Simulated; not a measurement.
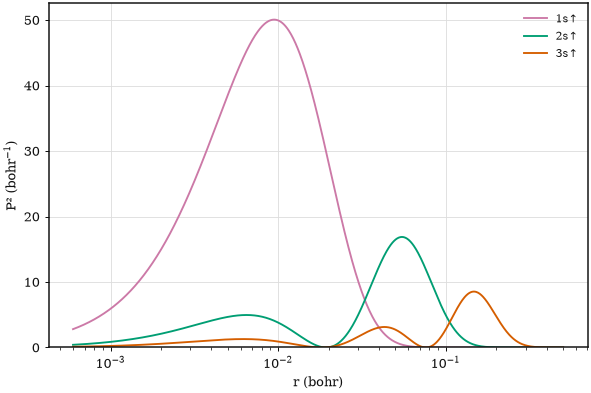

Po⁷³⁺ (Z = 84, 11 electrons) in the configuration [Ne] 3s1 (high spin). The calculation used the in-house radial solver at this level: scalar-relativistic Kohn-Sham, LDA (Slater exchange, Perdew-Wang correlation), spin-polarised, spherical densities, point nucleus.

The plot shows the radial probability densities P² of 2s up, 1s up and 3s up.

**Read the plot.**

1s up: outer maximum at 0.00947 bohr, ⟨r⟩ = 0.0155 bohr, 0 nodes, eigenvalue −100.2 keV; 2s up: outer maximum at 0.0549 bohr, ⟨r⟩ = 0.0645 bohr, 1 node, eigenvalue −23.41 keV; 3s up: outer maximum at 0.147 bohr, ⟨r⟩ = 0.155 bohr, 2 nodes, eigenvalue −9677 eV.

The run behind this took 0.15 s on one thread (processor not recorded).
